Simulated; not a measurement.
# Cl4Si: the cost of one run

Program: an electronic-structure code, Gaussian basis. Level of theory: PBE0-D4/def2-TZVP structures, single points in def2-TZVPP, no counterpoise correction. These are calculated values, not measurements.

Levels: SPW92, PBE-D4, BLYP-D4, r2SCAN-D4, B97M-V, PBE0-D4, B3LYP-D4, r2SCAN0-D4, BHLYP-D4, CAM-B3LYP-D4, wB97X-V, wB97M-V, B2PLYP, PBE-QIDH, RPA on PBE, Hartree-Fock, MP2, CCSD, CCSD(T).

Correlated methods freeze the cores. B3LYP uses VWN-RPA correlation. B2PLYP carries no dispersion term here.

94 further runs of the same task are left out: 94 set aside as unsound or not needed. Runs told in other sessions of the task aren't counted.

**1. Where the work starts**

The complex: 8 atoms, charge 0, spin multiplicity 1.

Atoms are counted from 1 here; the program's logs count them from 0.

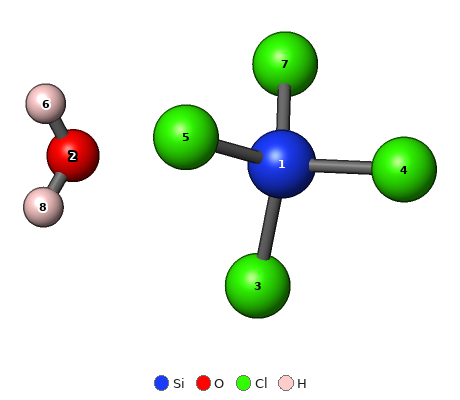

Start geometry, drawn with silicon blue, oxygen red, chlorine green, hydrogen pink; atoms are numbered from 1 in the order of the file.

As a file:

```
atom     x (Å)     y (Å)     z (Å)
 Si1  -1.06481  -0.22462   0.77875
  O2   1.89952   0.27712  -0.93876
 Cl3  -0.19209  -2.01831   0.45891
 Cl4  -2.79978  -0.52608   1.78306
 Cl5  -1.51096   0.66173  -0.99008
  H6   1.77408   1.16316  -1.28628
 Cl7   0.12191   0.97310   1.88511
  H8   1.77212  -0.30610  -1.69060
```

Its parts: SiCl4 holds atoms 1, 3, 4, 5, 7; H2O holds atoms 2, 6, 8. Each part counts its atoms afresh in its own runs.

**2. Relaxing SiCl4 alone**

Contents of relax-a/in.yaml:

```yaml
crystal:
  periodic: [false, false, false]
  atoms:
    - {symbol: Si, position_ang: [-1.064805, -0.224623, 0.778749]}
    - {symbol: Cl, position_ang: [-0.192091, -2.018315, 0.458906]}
    - {symbol: Cl, position_ang: [-2.799785, -0.526080, 1.783058]}
    - {symbol: Cl, position_ang: [-1.510955, 0.661730, -0.990082]}
    - {symbol: Cl, position_ang: [0.121911, 0.973102, 1.885113]}
basis:
  gaussian: {orbitals: def2-TZVP}
hamiltonian: {xc: pbe0, dispersion: d4}
relax: {f_tol: 0.005, max_steps: 200}
```

The run is started by

```console
dft run in.yaml --threads 8 --pin off --events-out ev --progress --plain --max-ram 19148MiB
```

**Question.** How long does this run take on 8 threads of Intel Xeon at 2.50GHz, shared host, and how much memory does it need?

About 31 s, with a peak of 0.63 GiB.
